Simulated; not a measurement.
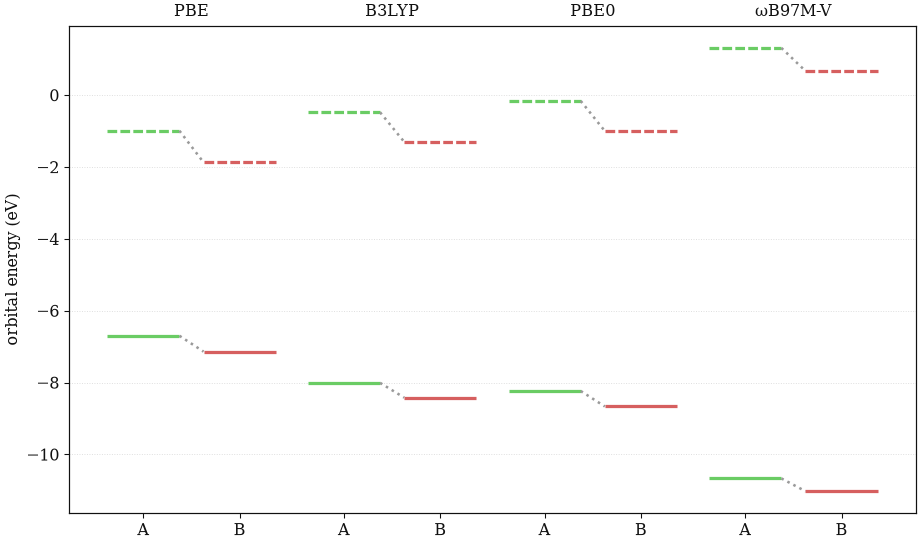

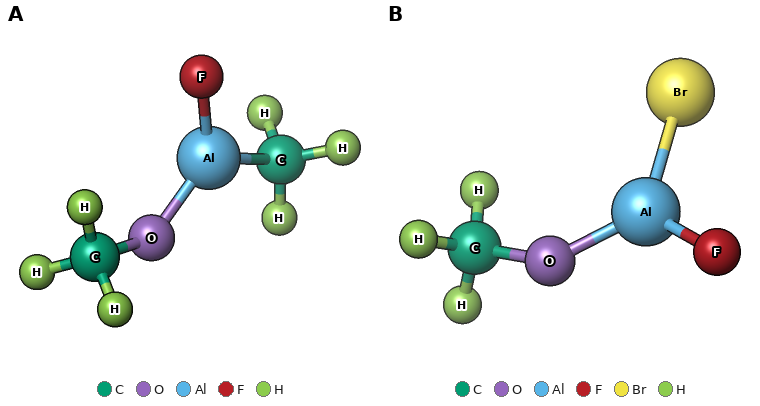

One change: A, C₂H₆AlFO (SMILES C[O][Al]([CH3])[F]), becomes B, CH₃AlBrFO (SMILES C[O][Al]([F])[Br]). CH₃ on Al is replaced by Br. HOMO (solid) and LUMO (dashed) computed in def2-TZVPP at PBE0-D4/def2-TZVP geometries, both minima by their frequencies, gas phase. Empty levels above zero depend strongly on the basis.

### What does the change do to HOMO and LUMO?

PBE: the HOMO falls by 0.44 eV, the LUMO falls by 0.88 eV, and the separation goes from 5.71 to 5.27 eV. B3LYP: the HOMO falls by 0.41 eV, the LUMO falls by 0.82 eV, and the separation goes from 7.53 to 7.12 eV. PBE0: the HOMO falls by 0.43 eV, the LUMO falls by 0.84 eV, and the separation goes from 8.07 to 7.66 eV. ωB97M-V: the HOMO falls by 0.36 eV, the LUMO falls by 0.64 eV, and the separation goes from 11.98 to 11.69 eV.

### Do the functionals agree on the effect?

They agree on the direction for both levels; the HOMO shift lies between −0.44 and −0.36 eV and the LUMO shift between −0.88 and −0.64 eV, while the separations themselves differ by up to 6.4 eV between functionals.

Caveats: one conformer of each flexible molecule.
